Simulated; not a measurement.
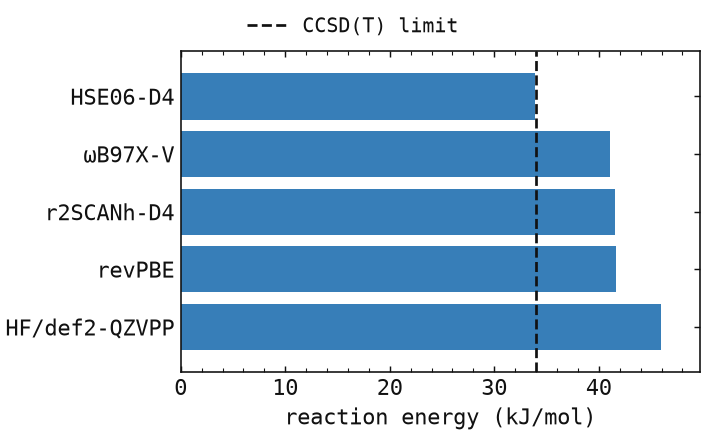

Electronic reaction energy of SnH₃O₂Br ([OH][SnH]([OH])[Br]) + CH₄ (C) → CH₅BrOSn ([CH3][SnH]([OH])[Br]) + H₂O (O) (SMILES in brackets) at several levels (functionals in def2-TZVPP unless a basis is named), isolated molecules at PBE0-D4 triple-zeta geometries, minima by their frequencies, no zero-point or thermal terms. The line is frozen-core CCSD(T) at the basis limit (MP2 extrapolated from triple and quadruple zeta, plus CCSD(T) less MP2 in a smaller set). No dispersion term is added to revPBE. Core potentials past Kr.

Question: Which level comes closest to the line (CCSD(T) limit), and which misses most?

Answer: Closest HSE06-D4 (33.9 kJ/mol), against 34.0 kJ/mol; farthest HF/def2-QZVPP (46.0 kJ/mol).

Question: Give the values.

Answer:
```tsv
level	kJ/mol	less CCSD(T) limit
HSE06-D4	33.9	−0.1
ωB97X-V	41.1	7.1
r2SCANh-D4	41.5	7.6
revPBE	41.6	7.6
HF/def2-QZVPP	46.0	12.0
CCSD(T) limit	34.0	0.0
```

Caveats: no scalar relativity up to krypton; outer-core shells are correlated without core-valence functions, which makes the correlated values less sure; spin-orbit coupling is left out, and with Sn it can shift these values.
